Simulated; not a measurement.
# From PBE to G0W0: WS2/WSe2 (heterobilayer), part 2 of 3

Aim: the quasiparticle gap of WS2/WSe2 (heterobilayer), starting from PBE.

PBE, then G0W0 on it, plane waves, PAW. Known limits of the many-body steps: not at the basis limit; coarse mesh for a sheet; no spin-orbit coupling.

So far: The starting structure; Relaxation.

### Step 3. Bands along the symmetry lines

Levels along a band path, at the cheap level, show where the edges lie and whether the meshes to come will hold them.

This step: DFT, PBE, plane waves, PAW.

The cell differs from the one that the last finished run ended in (c 46.300 → 42.200 Å).

File input.yaml:

```yaml
crystal:
  lattice:
    - [3.2169147064, 0.0, 0.0]
    - [-1.6084573532, 2.7859298575, 0.0]
    - [0.0, 0.0, 42.2]
  atoms:
    - { symbol: W, position: [0.3333333333, 0.6666666667, 0.4241976863] }
    - { symbol: S, position: [0.6666666667, 0.3333333333, 0.4610237451] }
    - { symbol: S, position: [0.6666666667, 0.3333333333, 0.3873417235] }
    - { symbol: W, position: [0.6666666667, 0.3333333333, 0.5721340865] }
    - { symbol: Se, position: [0.3333333333, 0.6666666667, 0.6126582765] }
    - { symbol: Se, position: [0.3333333333, 0.6666666667, 0.5316312001] }
  periodic: [true, true, false]
kpoints:
  mp_grid: { grid: [9, 9, 1] }
  band_path:
    path:
      - [0, 0, 0]
      - [0.5, 0, 0]
      - [0.3333333333333, 0.3333333333333, 0]
      - [0, 0, 0]
    npoints: 10
hamiltonian:
  xc: pbe
scf:
  occupations: { method: fermi_dirac, width: 0.02 }
  n_extra_bands: 6
output:
  eigenvalues: true
  forces: true
  stress: true
  write_density: true
  write_potential: true
  elf: true
  volumetric_format: npy
```

Run with:

```
$ dft run input.yaml --threads 3 --pin off --max-ram 92160MiB --backend cuda --events-out ev --progress --plain --runs-dir out --devices 1 --max-vram 13GiB  # rebuilt from the run's record
```

Numbers of over 12 decimals in the logs are rounded to 6 here.

The log of the run:

```text
[...]
GPUs: using 1 of 1 available (devices: 1).
[...]
GPU FFT provider: cuFFT
GPU libraries: cuBLAS 13.8.2, cuFFT 12.4.0, cuSOLVER 12.3.4
Crystal: 6 atoms, lattice volume = 378.201 Å³
Basis set: ecut = 420 eV, 7521 PW (Γ), exchange–correlation on 48×48×576 points (8 copies of the dense FFT grid, shifted against one another)
Bands: 42, of which v1, the nominal top of the filled ones, is band 36 counted from 1 (35 counted from 0)
Symmetry: 6 space group operations
[...]
k-points: 12 of 81 (time reversal used)
[...]
GPU buffer pool allocated for 165888 grid points (all kernels)
[...]
SCF iter   1: F=—  HF=-33515.923718 eV  |F-HF|=—  |Δ(HF+E_count)|=         —  Δρ=2.84e-3  dr2=7.33e-2  ethr=1.77e-3  ⟨swp⟩=13.3  Hψ=3049  notcnv=0
[...]
SCF iter  10: F=-33515.933251 eV  HF=-33515.933251 eV  |F-HF|=2.43e-8  |Δ(HF+E_count)|=   4.97e-8  Δρ=2.26e-6  dr2=3.27e-8  ethr=1.39e-10  ⟨swp⟩=25.8  Hψ=6658  notcnv=0
SCF 1 converged in 10 iterations: F = -33515.933251 eV  dr2 = 3.27e-8
  Residual-converged pass: ⟨swp⟩=1.2  Hψ=554  notcnv=0  max |occ|·‖R‖ = 7.0e-9 eV (tolerance 1.0e-8 eV)  dr2=3.27e-8  dr2_onsite=4.65e-9  max |Δocc| = 4.9e-20
[...]
NSCF: frozen V_eff on 31 k-points
WARN: The input density's exchange-correlation potential varies sharply where the density is thin. Do not read a vacuum level from v_tot or v_xc, or from such a field of the output density. On a cell that repeats whose density bears no net charge and no dipole along the vacuum's axis use v_es (v_loc + v_h of the components); under efield.dipole_correction with no amplitude use v_es + v_field, which holds any external [...]
SCF converged after 10 iterations
Free energy (F): -33515.933251 eV
[...]
Internal energy: -33515.933251 eV  (E = F + TS)
E sigma→0 (E₀):  -33515.933251 eV
Fermi energy:    -4.550865 eV
[...]
--- Forces (eV/Å), atoms counted from 1 ---
  atom   1  W      0.00000000     0.00000000    -0.09014559
  atom   2  S      0.00000000    -0.00000000    -0.02301804
  atom   3  S      0.00000000    -0.00000000    -0.11315762
  atom   4  W     -0.00000000    -0.00000000     0.07466437
  atom   5  Se     0.00000000     0.00000000     0.13213855
  atom   6  Se     0.00000000     0.00000000     0.01950714
  max |Σ_I F_I| component: 1.12e-5 eV/Å
--- 2D stress c σ (N/m, compression-positive) ---
        4.308773       0.000000       0.000000
        0.000000       4.308773       0.000000
        0.000000       0.000000       0.000000
  P = ½ c Tr σ = 4.3088 N/m
--- Band table (eV; the first three rows and the last of 12) ---
  k-point 0: bands = [... 32 lower, -5.9989, -5.9989, -5.8503, -5.1056, -2.9258, -2.9258, -2.7350, -2.7350, ... 2 higher]
  k-point 1: bands = [... 32 lower, -6.3264, -6.1224, -5.8719, -5.3746, -3.0622, -2.9999, -2.9062, -2.5732, ... 2 higher]
  k-point 2: bands = [... 32 lower, -6.6339, -6.4867, -6.3235, -5.9886, -3.4401, -3.1912, -3.0315, -2.6943, ... 2 higher]
  k-point 11: bands = [... 32 lower, -7.9149, -7.5719, -5.7547, -5.0403, -4.0618, -3.0614, -2.7253, -2.0423, ... 2 higher]
```

The job ended after 9.9 s (1 × NVIDIA H100 80GB HBM3 (shared by 6 runs) with 3 threads of AMD EPYC 7R13 (Zen 3), shared host; peak memory 1.1 GiB).

The column dr2 measures how far the density is from self-consistency, as an energy; F and HF (Harris–Foulkes) agree once it is small.

Numbers from this step:

```
filled bands                    : 36
gap                             : 0.9785 eV
valence top at                  : K
conduction bottom at            : K
least direct gap                : 0.9785 eV
cell height                     : 42.2 Å
thickness between outer atoms   : 9.508 Å
ionisation potential (top face) : 4.992 eV
electron affinity (top face)    : 4.014 eV
```

The gap is direct, at (0.333, 0.333, 0.000).

Electronic bands along the path, in eV, zero at the top of the highest nominally filled band:

```
point  band 33  band 34  band 35  band 36  band 37  band 38  band 39  band 40
    Γ    -0.96    -0.96    -0.81    -0.07     2.11     2.11     2.31     2.31
    M    -2.07    -1.58    -1.09    -0.67     2.02     2.48     2.78     2.92
    K    -2.87    -2.53    -0.71     0.00     0.98     1.98     2.31     3.00
    Γ    -0.96    -0.96    -0.81    -0.07     2.11     2.11     2.31     2.31
```

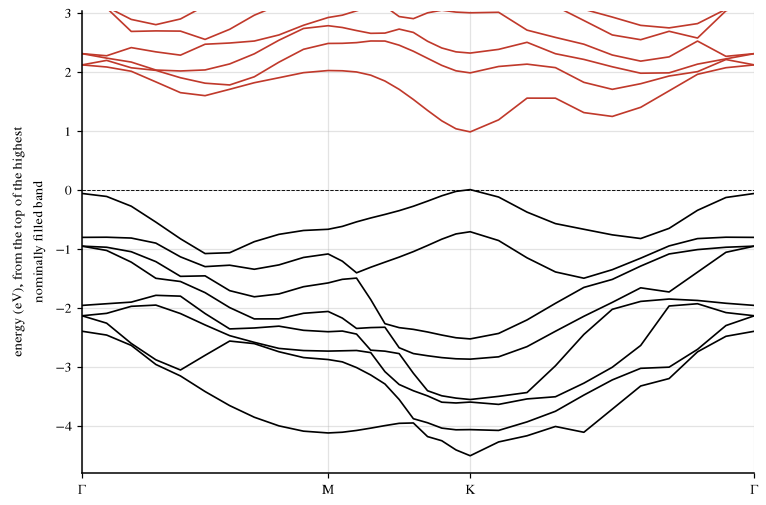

Electronic bands along the path; lines of filled and empty bands in two colours.

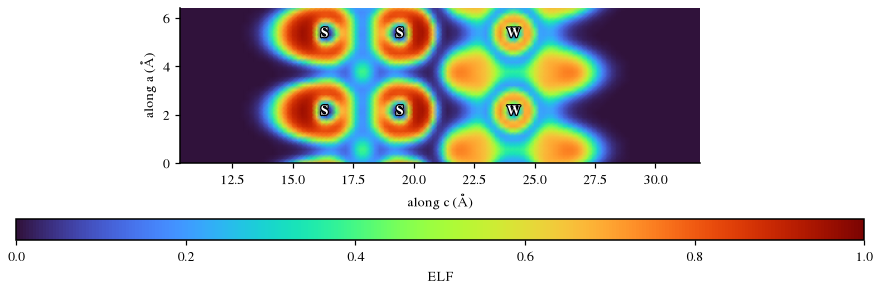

ELF in the ca plane at fractional y = 0.333, with atoms of S and W within 0.2 Å of it. It is the smooth field of the valence electrons, not physical close to the nuclei. The far vacuum is left out of the map.

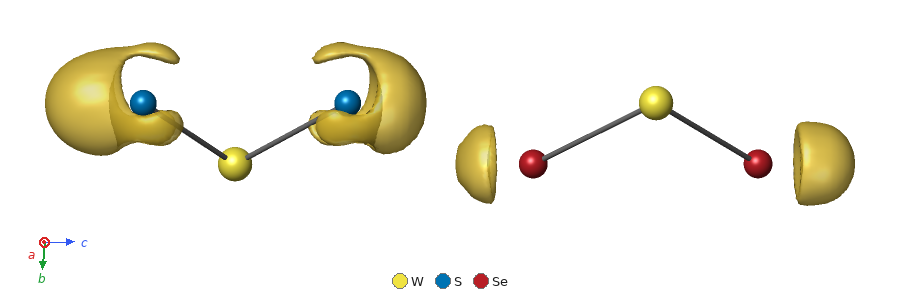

Surface of ELF = 0.85.

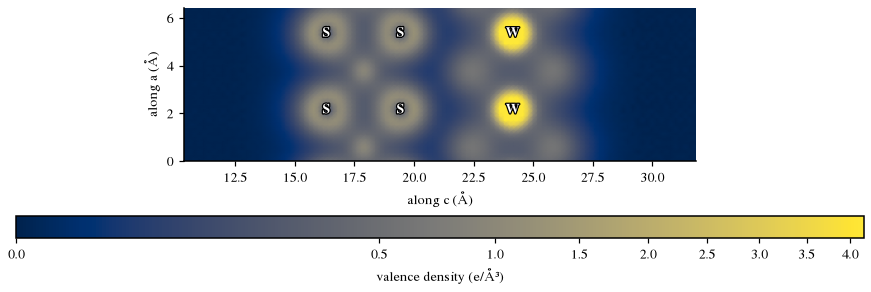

Valence density in the ca plane at fractional y = 0.333, with atoms of S and W within 0.2 Å of it. It is the smooth field of the valence electrons, not physical close to the nuclei. The colour scale is stretched toward low values. The far vacuum is left out of the map.

### Step 4. The quasiparticle correction

Now the one-shot GW correction: screening in the RPA, then the self-energy of the levels asked for.

This step: G0W0 on PBE, plane waves, PAW.

input.yaml, the sections that differ from step 3:

```yaml
kpoints:
  mp_grid: { grid: [9, 9, 1] }
scf:
  occupations: { method: fixed }
  convergence: { dr2_threshold: 1.0e-10 }
gw:
  n_empty_bands: 733
  ecut_chi: 90.0
  qp_bands: [v2, c2]
  qp_kpoints: band_edges
  screening: { model: contour_deformation }
# crystal, hamiltonian: as in step 3
# output: removed
```

The log of the run:

```text
GPUs: using 1 of 1 available (devices: 1).
[...]
GPU FFT provider: cuFFT
GPU libraries: cuBLAS 13.8.2, cuFFT 12.4.0, cuSOLVER 12.3.4
Crystal: 6 atoms, lattice volume = 378.201 Å³
Basis set: ecut = 420 eV, 7521 PW (Γ)
Bands: 44, of which v1, the nominal top of the filled ones, is band 36 counted from 1 (35 counted from 0)
Symmetry: 6 space group operations
[...]
k-points: 12 of 81 (time reversal used)
[...]
GPU buffer pool allocated for 165888 grid points (all kernels)
[...]
SCF iter   1: F=—  HF=-33515.924064 eV  |F-HF|=—  |Δ(HF+E_count)|=         —  Δρ=2.84e-3  dr2=7.32e-2  ethr=1.77e-3  ⟨swp⟩=7.2  Hψ=2444  notcnv=0  defer=68
[...]
SCF iter  14: F=-33515.933293 eV  HF=-33515.933293 eV  |F-HF|=2.62e-10  |Δ(HF+E_count)|=  2.04e-10  Δρ=6.24e-8  dr2=1.61e-11  ethr=1.00e-12  ⟨swp⟩=18.2  Hψ=2895  notcnv=0
SCF 1 converged in 14 iterations: F = -33515.933293 eV  dr2 = 1.61e-11
[...]
the band table was solved once the SCF had ended and its energy, with any forces and stress, was formed, with the checks that follow a solve (2949 applications of the Hamiltonian). They found nothing against the state; the energy, forces and stress were not computed again (output.eigenvalues in the input reference)
[...]
WARN: eigensolver did not converge (k=7): 2 band(s) unlocked after 6 eigensolves, warm-restarted (20 sweeps on the last) at ethr=1.60e-11 eV (storage-precision floor; scheduled 1.00e-12 eV) (lowest unlocked band 772, counted from 0; max residual 1.06e-4 eV among the unlocked bands, 1.06e-4 eV over every band; other slots of this pass that fall short are told together in one closing line; warning suppressed until the next SCF loop or pass starts)
G₀W₀ screening: q 1/12
[... further progress lines ...]
[...]
SCF converged after 14 iterations
Free energy (F): -33515.933293 eV
[...]
Internal energy: -33515.933293 eV  (E = F + TS)
E sigma→0 (E₀):  -33515.933293 eV
Fermi energy:    -5.039701 eV
[...]
--- Band table (eV; the first three rows and the last of 12) ---
  k-point 0: bands = [... 32 lower, -5.9983, -5.9983, -5.8498, -5.1051, -2.9252, -2.9252, -2.7344, -2.7344, ... 4 higher]
  k-point 1: bands = [... 32 lower, -6.3258, -6.1219, -5.8713, -5.3741, -3.0616, -2.9994, -2.9057, -2.5726, ... 4 higher]
  k-point 2: bands = [... 32 lower, -6.6334, -6.4861, -6.3230, -5.9880, -3.4395, -3.1906, -3.0309, -2.6938, ... 4 higher]
  k-point 11: bands = [... 32 lower, -7.9144, -7.5713, -5.7541, -5.0397, -4.0613, -3.0608, -2.7248, -2.0418, ... 4 higher]
--- G₀W₀: contour deformation, 7 samples at zero and on the imaginary axis and 2 off it, 81 q-points, 733 empty bands' worth ---
  eigenvalues of the whole cell's RPA ε∞ on this k-mesh (on a slab, of 1 + 4πα/V) = 1.2499, 5.0078, 5.0078; static W/v taken at q = 0 is 0.372448
  band pass: the eigensolver left bands unlocked in 1 slot; of largest residual, k=7: 1 band unlocked, the lowest band 773 (counted from 1), max residual 4.14e-5 eV over all its bands; `*` marks the rows of those k-points, and any row can be off: every row's sums read bands of every k-point
  bands read: the sum over 769 bands ends inside a degenerate multiplet in 1 slot, whose members it reads at an even weight; the widest, k=0: bands 769 to 770 (counted from 1) at 1/2 each
  gw.qp_kpoints: band_edges: 9 of 12 stored k-points solved, in 1 pass; an edge of the gap read off the rows below is read off those points alone
    valence top: of the k-points left out ik 7 came nearest to being solved in a further pass, in band 36 (counted from 1, as in the quasiparticle table): it holds the edge there only if its correction is more favourable than any solved in that band by at least 0.598 eV; those differ by 0.204 eV
    conduction bottom: of the k-points left out ik 5 came nearest to being solved in a further pass, in band 37 (counted from 1, as in the quasiparticle table): it holds the edge there only if its correction is more favourable than any solved in that band by at least 0.513 eV; those differ by 0.179 eV
    ik  band        ε_KS         Σx   Σc(E_QP)       V_xc       Z   E_QP_lin       E_QP  E_QP is
     0    35     -5.8498   -18.1655     0.9498   -16.9313  0.7379    -6.1358    -6.1341  root
     0    36     -5.1051   -19.0748     0.6058   -18.2624  0.7450    -5.3123    -5.3117  root
     0    37     -2.9252   -13.6498    -4.0648   -18.2529  0.7416    -2.3795    -2.3869  root
     0    38     -2.9252   -13.6498    -4.0648   -18.2529  0.7416    -2.3795    -2.3869  root
     1    35     -5.8713   -18.4479     0.9831   -17.1874  0.7381    -6.1503    -6.1487  root
     1    36     -5.3741   -19.0754     0.7697   -18.0852  0.7440    -5.5953    -5.5945  root
     1    37     -3.0616   -13.3896    -3.9307   -17.8005  0.7380    -2.5756    -2.5814  root
     1    38     -2.9994   -13.7756    -4.0186   -18.2855  0.7418    -2.5021    -2.5081  root
     3    35     -6.3848   -18.5179     1.3623   -16.8656  0.7302    -6.6768    -6.6749  root
     3    36     -5.9782   -18.9807     1.5709   -17.0390  0.7470    -6.3519    -6.3489  root
     3    37     -3.2471   -15.2931    -4.1434   -19.9318  0.7308    -2.7455    -2.7518  root
     3    38     -3.2050   -13.8638    -3.9930   -18.2623  0.7388    -2.7954    -2.7995  root
     4    35     -6.2028   -17.9543     1.4104   -16.1747  0.7426    -6.5760    -6.5720  root
     4    36     -5.7375   -18.3809     1.5622   -16.4079  0.7538    -6.1519    -6.1484  root
     4    37     -3.0652   -16.3444    -4.4736   -21.3411  0.7245    -2.5341    -2.5421  root
     4    38     -2.6814   -15.2686    -4.5362   -20.2665  0.7179    -2.2120    -2.2197  root
     6    35     -6.5146   -18.6726     1.7606   -16.4950  0.7430    -6.9357    -6.9316  root
     6    36     -5.8445   -19.3288     1.2018   -17.8594  0.7388    -6.1137    -6.1121  root
     6    37     -3.7112   -13.4003    -3.6136   -17.3899  0.7486    -3.3324    -3.3352  root
     6    38     -3.2772   -13.8379    -3.8041   -18.0473  0.7437    -2.8683    -2.8719  root
     8    35     -6.3265   -18.4536     1.1328   -17.0292  0.7402    -6.6198    -6.6181  root
     8    36     -5.5006   -18.0953     1.0647   -16.7001  0.7488    -5.8331    -5.8310  root
     8    37     -3.1275   -16.3391    -4.2813   -21.1164  0.7247    -2.6247    -2.6316  root
     8    38     -2.5121   -15.5007    -4.5930   -20.5502  0.7175    -2.0485    -2.0557  root
     9    35     -6.4888   -19.2503     1.1426   -17.8715  0.7331    -6.7262    -6.7250  root
     9    36     -5.6557   -18.8273     0.9952   -17.5751  0.7397    -5.9140    -5.9127  root
     9    37     -3.5758   -13.5684    -3.6211   -17.5485  0.7484    -3.2142    -3.2168  root
     9    38     -3.0371   -13.7857    -3.7645   -17.9295  0.7428    -2.6542    -2.6577  root
    10    35     -6.1278   -18.7443     0.7405   -17.7827  0.7399    -6.3498    -6.3489  root
    10    36     -5.3579   -18.3086     0.7097   -17.3463  0.7441    -5.6116    -5.6105  root
    10    37     -3.5195   -15.8434    -3.8154   -20.1096  0.7343    -3.0640    -3.0688  root
    10    38     -2.8146   -15.0416    -3.9294   -19.3635  0.7377    -2.4183    -2.4221  root
    11    35     -5.7541   -18.7446     0.3914   -18.1608  0.7428    -5.9471    -5.9465  root
    11    36     -5.0397   -18.3564     0.4444   -17.6855  0.7454    -5.2670    -5.2662  root
    11    37     -4.0613   -15.7870    -3.4910   -19.7193  0.7422    -3.6163    -3.6200  root
    11    38     -3.0608   -15.7576    -3.8050   -19.9776  0.7395    -2.6421    -2.6458  root
```

The job ended after 1.8 min (1 × NVIDIA H100 80GB HBM3 (shared by 6 runs) with 3 threads; peak memory 3.7 GiB; 2.8 min of CPU time).

This step gave:

| Item | Value |
| --- | --- |
| bands summed | 769 |
| plane waves in the screening matrix | 791 |
| q-points in the mesh | 81 |
| G0W0 gap on the mesh | 1.646 eV |
| k of the valence top | 0.3333, 0.3333, 0 |
| k of the conduction bottom | 0.3333, 0.3333, 0 |
| starting gap on the mesh | 0.9784 eV |
| Z at the valence top | 0.7454 |
| Z at the conduction bottom | 0.7422 |
| least direct G0W0 gap on the computed points | 1.646 eV |

The gap on the mesh goes from 0.98 eV to 1.65 eV, a correction of +0.67 eV. Between the two edge states, bare exchange in place of the xc potential would open the gap by 4.60 eV, and correlation takes back 3.94 eV.

Limits: finite bands, cutoff and mesh; coarse mesh for a sheet; no spin-orbit coupling. v1 is the top filled band, c1 the lowest empty one. The levels before and after the correction (eV, zero at the valence-band top of each column):

```
           conduction bottom  valence top
Kohn-Sham               0.98         0.00
     G0W0               1.65         0.00
```

```
                        level  occupation  energy (eV)
Kohn-Sham  (0.333 0.333 0) v2           2       -0.714
Kohn-Sham  (0.333 0.333 0) v1           2        0.000
Kohn-Sham  (0.333 0.333 0) c1           0        0.978
Kohn-Sham  (0.333 0.333 0) c2           0        1.979
     G0W0  (0.333 0.333 0) v2           2       -0.680
     G0W0  (0.333 0.333 0) v1           2        0.000
     G0W0  (0.333 0.333 0) c1           0        1.646
     G0W0  (0.333 0.333 0) c2           0        2.620
```

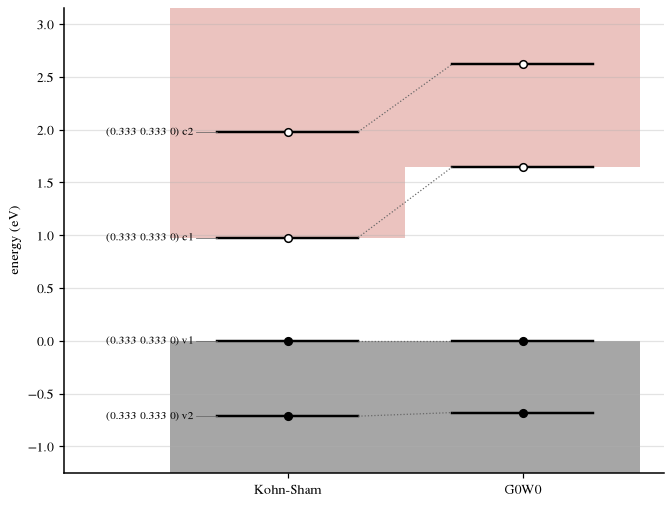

Levels before and after the correction. Shaded: valence and conduction bands. Filled marks are occupied levels, open marks empty ones.

(Continued in part 3 of 3.)

[Paths, hosts, dates, memory and timing lines, banners, echoed tables and standing remarks are left out of the program output.]

[Logs are printed without paths, hosts, clocks, repeated set-up lines and the standing remarks that a program may print on its own settings, such as how far it seeks lower states.]

[Runs of the session that timed out or met a known fault of the program may be left out.]

[Cells called generated may have been cut or substituted from an entry of the Crystallography Open Database or the Materials Project.]

[Hosts, paths, dates, database ids (printed as entryN), source tags and the programs' standing remarks are cut or masked in the printed files.]
